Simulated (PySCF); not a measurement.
# C$_{5}$H$_{13}$NSi (SMILES C=C[C@](C)(N)C[SiH3]): what the fields show

Input

```
{"job": {"kind": "uv", "xc": "CAM-B3LYP", "basis": "def2-SVPD", "nstates": 8, "ntriplets": 3}, "charge": 0, "multiplicity": 1}
C     -2.469020     0.907517    -0.549431
C     -1.452252     0.154236    -0.925696
C     -0.252208    -0.213643    -0.084633
C     -0.234423    -1.735459     0.086033
N     -0.226014     0.390703     1.242922
C      1.030433     0.266943    -0.772026
Si     2.381382     0.493889     0.551944
H     -2.545329     1.333640     0.439037
H     -3.283859     1.134515    -1.215777
H     -1.424067    -0.252626    -1.928510
H     -0.174339    -2.227554    -0.881517
H     -1.143704    -2.068622     0.584860
H      0.621711    -2.028490     0.686319
H     -0.398713     1.387233     1.170962
H     -0.936705    -0.012228     1.845477
H      1.328064    -0.428832    -1.554627
H      0.842226     1.224962    -1.260602
H      2.218945     1.756924     1.268859
H      3.657643     0.561601    -0.181482
H      2.455081    -0.634029     1.474853
```

Run with:

```sh
OMP_NUM_THREADS=1 python probes_run.py task.json out
```

Geometry: GFN2-xTB.

All numbers below come from PySCF 2.14.0, CAM-B3LYP/def2-SVPD, SCF density, gas phase.

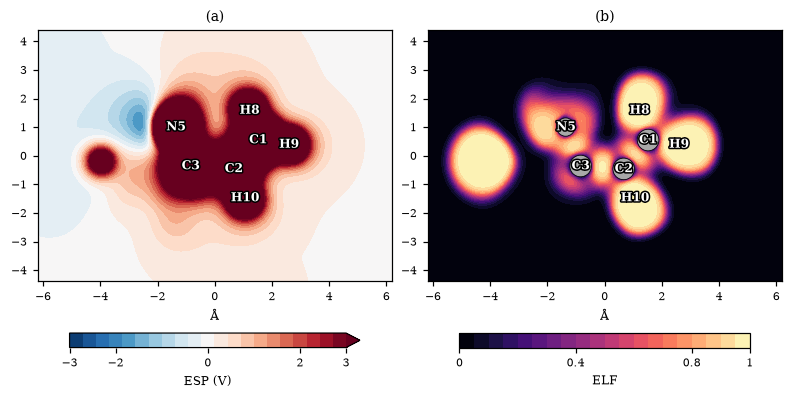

Figure 1. (a) molecular electrostatic potential; (b) electron localisation function on the plane of atoms C2, C1 and H9. Grey discs cover the atomic cores in the ELF map.

What do the fields say about this system?

- The plane passes through C, N and H nuclei.
- C–C (1.32 Å): the ELF peaks at about 0.95 between the atoms; a multiple bond.
- C–N (1.46 Å): the ELF peaks at about 0.95 between the atoms; a shared electron pair.
- C–C (1.51 Å): the ELF peaks at about 0.95 between the atoms: localised, covalent bonding.
- C–H (1.08 Å): the ELF climbs to about 1 towards the hydrogen, as it does in any bond to H (an ordinary covalent bond to hydrogen).
- The ELF also peaks beside N5, away from the bonds: lone-pair regions.
- In this plane, outside the dense part of the molecule, the potential is most negative (−1.8 V) near N5.

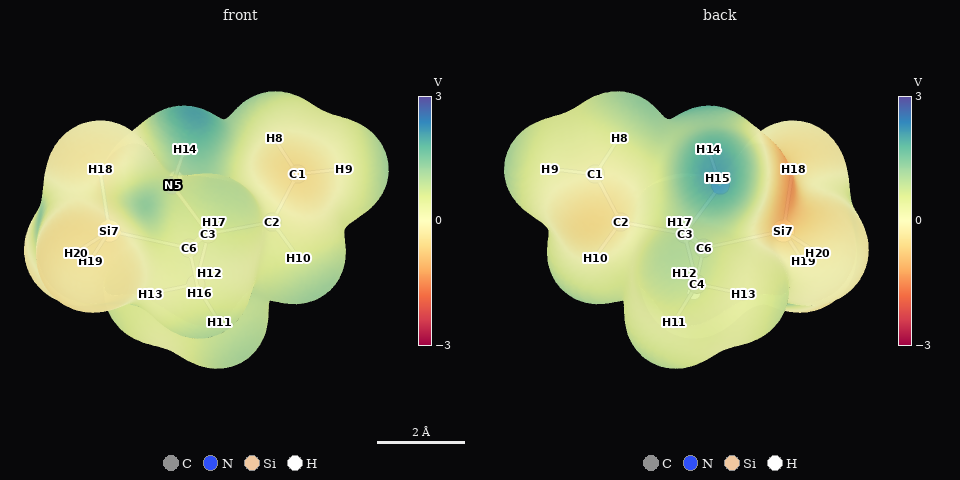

Figure 2. The molecular electrostatic potential painted on the density surface at 0.004 e/bohr³, seen from the front and from behind; red is negative and blue positive.

Where is the surface potential most negative and most positive?

The most negative region (about −1.3 V, or −30 kcal/mol for a unit charge) lies over N5, the most positive (about +2.0 V, or +46 kcal/mol for a unit charge) over H14 and H15. N5 is a likely acceptor of a hydrogen bond.

The TDDFT CAM-B3LYP/def2-SVPD run behind this (20 atoms in its input) took 73 s of wall time on one thread of Arm Neoverse V1, with a peak memory of 1.1 GiB. The host was shared with other jobs.
